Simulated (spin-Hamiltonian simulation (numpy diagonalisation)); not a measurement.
# Simulated EPR of an aluminium centre

A spin Hamiltonian for a spin-1/2 centre with an aluminium nucleus, solved numerically at 9.6 GHz and averaged over a powder, gives this EPR spectrum. It is a simulation with set parameters, not a fit to a sample.

Parameters: spin S = 1/2; g = 2.0278, 2.0218 and 2.0303 along x, y and z; A⊥(²⁷Al) = 756 MHz and A∥(²⁷Al) = 896 MHz; two neighbouring Cs atoms with an isotropic coupling of 54.9 MHz and a dipolar one of 0.950 MHz to ¹³³Cs; line width 1.1 mT from peak to peak.

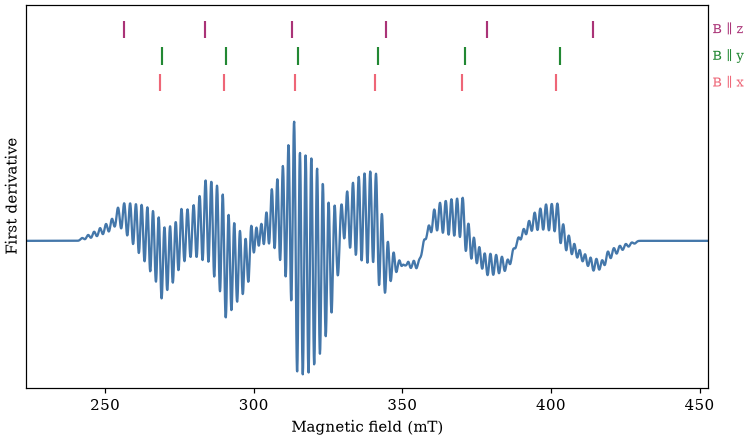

The marks above the curve show where single crystallites absorb with the field along the named axis, the nucleus included, without the splitting by neighbouring nuclei. The ²⁷Al nucleus (spin 5/2) splits the signal into six. The widest comb belongs to crystallites whose z axis lies along the field: 256.3 to 414.2 mT in steps of 31.58 mT on average. With g = 2.030, g μ_B ΔB/h is 897 MHz, near the |A| of 896 MHz that was put in; the two agree exactly only for couplings that are small beside the microwave quantum. The nuclei of neighbouring atoms divide or blur these lines further. Two equivalent ¹³³Cs neighbours divide every line further into 15, 1.9 mT apart.
